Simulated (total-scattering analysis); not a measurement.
# Liquid Cu₁₀Ni₉₀: neighbours and angles

600 atoms of liquid Cu₁₀Ni₉₀ at 1990 K were simulated by classical molecular dynamics, EAM Cu-Ni potential (Onat and Durukanoglu, J. Phys.: Condens. Matter 26, 035404 (2014)). The density is 7.54 g/cm³. All curves are averages over 8.4 ps. How it was made: 600 atoms placed at random at 7.87 g/cm³, melted at 2330 K for 8 ps, cooled at 100 K/ps. Whether it lies above its melting point isn't tested.

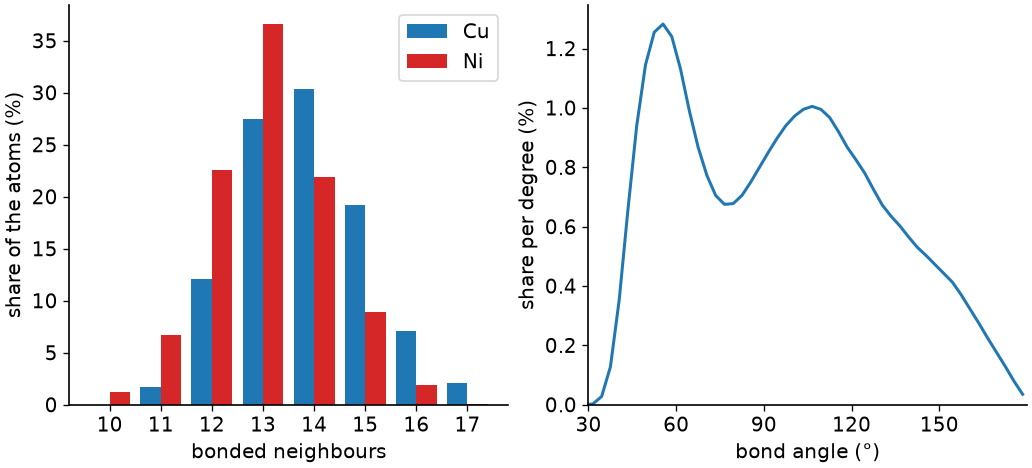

Two atoms count as bonded up to 3.54 Å for Cu–Cu, 3.56 Å for Cu–Ni and 3.50 Å for Ni–Ni, each the first minimum of its pair function. Cu atoms have 13 or 14 neighbours about equally often (28 and 30 %; 13.83 on average). 37 % of the Ni atoms have 13 neighbours (13.06 on average). The angles between two bonds at an atom cluster around 55° and 106°. An angle near 60° belongs to three atoms that are all neighbours of one another, as in dense packings.

Run time: 15 s on 1 thread of Arm Neoverse V2, shared host (LAMMPS, dynamics of 13293 steps in all, CuNi9, 600 atoms).
